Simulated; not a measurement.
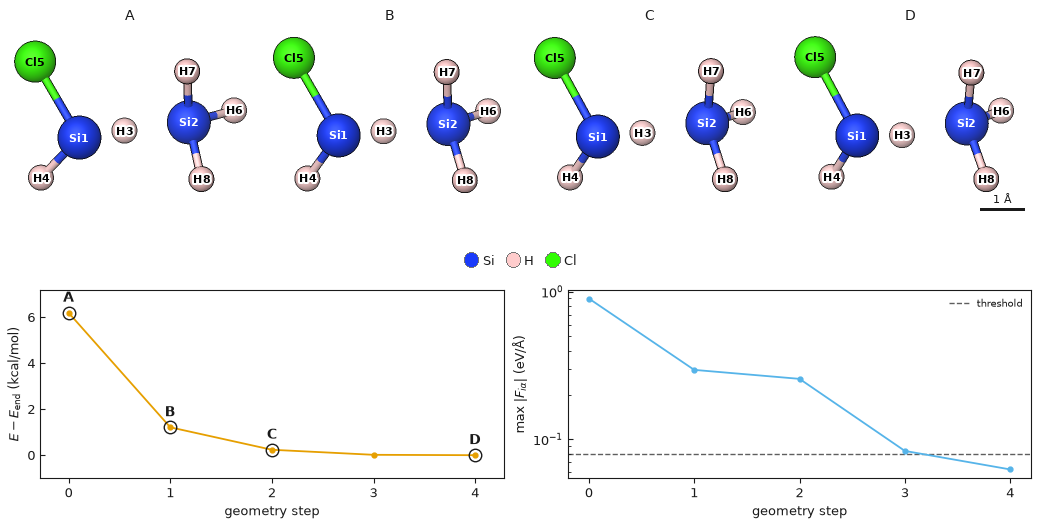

Frames of a constrained relaxation of Si2H5Cl, marked on the history of the run. Style: ball-and-stick. Shown at a tilt.

The reaction that was planned forms Si2–H3 and breaks Si1–Si2, Si1–H3 (atoms numbered from 1 in input order).

Computed with RKS PBE0-D4/def2-SVP.

Input file:
```yaml
crystal:
  periodic: [false, false, false]
  atoms:
    - {symbol: Si, position_ang: [-1.362500, 0.425000, -0.216700]}
    - {symbol: Si, position_ang: [1.015400, -0.145100, 0.651300]}
    - {symbol: H, position_ang: [-0.092200, -0.883500, -0.662900]}
    - {symbol: H, position_ang: [-2.433200, -0.534100, -0.524700]}
    - {symbol: Cl, position_ang: [-1.245800, 1.406400, -2.019600]}
    - {symbol: H, position_ang: [2.236800, -0.962100, 0.447000]}
    - {symbol: H, position_ang: [1.416000, 1.228300, 0.388900]}
    - {symbol: H, position_ang: [0.465500, -0.534900, 1.936600]}
basis:
  gaussian: {orbitals: def2-SVP}
hamiltonian: {xc: pbe0, dispersion: d4}
relax: {f_tol: 0.08, max_steps: 120, escape_saddle: false, constraints: [{distance: [1, 2]}, {distance: [0, 1]}, {distance: [0, 2]}]}
```

Run as
```bash
dft run in.yaml --threads 2 --pin off --events-out ev --progress --plain --max-ram 4352MiB
```

> Describe the path.

After 4 geometry steps the energy has fallen by 6.19 kcal/mol. Largest force component left free by the constraints: 0.9 eV/Å at the start, 0.063 eV/Å at the end. The largest move after the best rigid fit is that of H6, 0.34 Å. By element the largest moves are H 0.34 Å, Si 0.12 Å, Cl 0.11 Å. Near-neighbour distances that change, for instance: Si1–H4 1.470 → 1.522 Å, Si1–Cl5 2.056 → 2.105 Å, Si2–H7 1.454 → 1.489 Å, Si2–H6 1.484 → 1.499 Å. Bond angles that change, for instance: H7–Si2–H8 121.2° → 115.1°, H6–Si2–H8 106.6° → 109.6°, H4–Si1–Cl5 99.7° → 102.7°. The run took 8 s on 2 threads of Intel Xeon Platinum 8488C (shared host). From step 0 to 1: H4 moves most (0.20 Å), energy −4.98 kcal/mol. From step 1 to 2: H6 moves most (0.13 Å), energy −0.98 kcal/mol. From step 2 to 4: H atoms move most (0.05 Å), energy −0.24 kcal/mol.

| step | E − E(0), kcal/mol | largest force component, eV/Å |
| --- | --- | --- |
| 0 | 0.00 | 0.8996 |
| 1 | -4.98 | 0.2959 |
| 2 | -5.96 | 0.2572 |
| 3 | -6.18 | 0.0837 |
| 4 | -6.19 | 0.0627 |
